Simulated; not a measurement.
# W2C3: one candidate structure

Where does W2C3 go from the start given, tetradymite type (R-3m, No. 166)?

Computed with an electronic-structure code (DFT PBE, scalar-relativistic, plane waves, PAW, unless a step's input says otherwise).

### 1 The starting structure

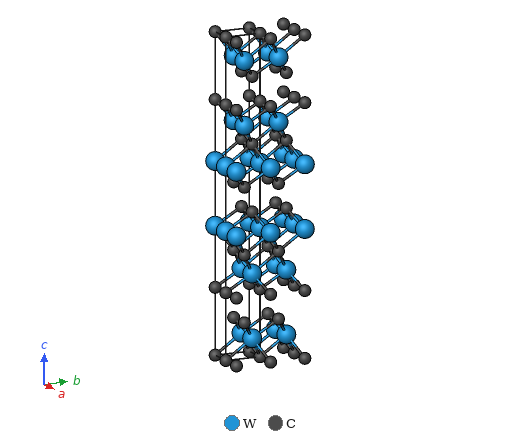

The starting structure, seen slightly off an axis (tungsten blue, carbon dark grey). 2×2×1 cells are drawn. Atoms on the faces are drawn again on the opposite ones. The cell drawn here is the conventional one.

Coordinates:

```
CELL_PARAMETERS angstrom
1.51208 0.87300 7.00927
-1.51208 0.87300 7.00927
0.00000 -1.74600 7.00927
ATOMIC_POSITIONS crystal
W 0.40000 0.40000 0.40000
W 0.60000 0.60000 0.60000
C 0.00000 0.00000 0.00000
C 0.20950 0.20950 0.20950
C 0.79050 0.79050 0.79050
```

### 2 A first look at the start

input.yaml reads:

```yaml
crystal:
  lattice:
    - [1.5120830787, 0.8730015725, 7.0092720823]
    - [-1.5120830787, 0.8730015725, 7.0092720823]
    - [0.0, -1.746003145, 7.0092720823]
  atoms:
    - { symbol: W, position: [0.4, 0.4, 0.4] }
    - { symbol: W, position: [0.6, 0.6, 0.6] }
    - { symbol: C, position: [0.0, 0.0, 0.0] }
    - { symbol: C, position: [0.2095, 0.2095, 0.2095] }
    - { symbol: C, position: [0.7905, 0.7905, 0.7905] }
basis:
  ecutwfc: 420
kpoints:
  mp_grid: { grid: [9, 9, 9] }
hamiltonian:
  xc: pbe
scf:
  occupations: { method: gaussian, width: 0.1 }
  lower_state_search: "off"
output:
  forces: true
  stress: true
  eigenvalues: true
```

Launch:

```bash
dft run input.yaml --threads 1 --pin off --max-ram 2560MiB --backend cpu --events-out ev --progress --plain --runs-dir out
```

The log of the run, cut to the lines that bear on the results:

```text
Warning: RAYON_NUM_THREADS=1 ignored (pool sized by the plan → 1); use --threads N
[...]
Pseudopotentials: kind: paw
Pseudopotential: W, paw, valence charge 14, recommended cutoff 420 eV (normal), W.paw
Pseudopotential: C, paw, valence charge 4, recommended cutoff 420 eV (normal), C.paw
Functional definition: PBE
[...]
Crystal: 5 atoms, lattice volume = 55.516 Å³
Basis set: ecut = 420 eV, 1061 PW (Γ), FFT grids on a1−a3, a2−a3, a3, exchange–correlation on 48×48×100 points (8 copies of the dense FFT grid, shifted against one another)
Bands: 25, of which v1, the nominal top of the filled ones, is band 20 counted from 1 (19 counted from 0)
Symmetry: 12 space group operations
[...]
SCF converged after 7 iterations
Free energy (F): -21516.965579 eV
[...]
E sigma→0 (E₀):  -21516.962955 eV
Entropy (-TS):   -0.005249 eV (-1.050 meV/atom)
Fermi energy:    16.368290 eV
[...]
--- Forces (eV/Å), atoms counted from 1 ---
  atom   1  W     -0.00000000     0.00000000     0.14927617
  atom   2  W      0.00000000    -0.00000000    -0.14927617
  atom   3  C      0.00000000     0.00000000    -0.00000000
  atom   4  C      0.00000000    -0.00000000     2.26145841
  atom   5  C     -0.00000000     0.00000000    -2.26145841
[...]
--- Stress (GPa, compression-positive) ---
       -5.038094       0.000000       0.000000
        0.000000      -5.038094       0.000000
        0.000000       0.000000     -11.617693
  P = ⅓ Tr σ = -7.2313 GPa (-72.313 kbar)
--- Band table (eV; the first three rows and the last of 85) ---
[... band rows left out ...]
[...]
```

It took 16 s on 1 thread of an x86-64 CPU, shared host; peak memory 0.4 GiB.

Read-out: pressure -7.2 GPa, largest force 2.26 eV/Å, gap on this mesh none (metal). With stress or forces this large, a rough relaxation on a coarse mesh goes ahead of the careful one.

(Continued in part 2 of 3.)
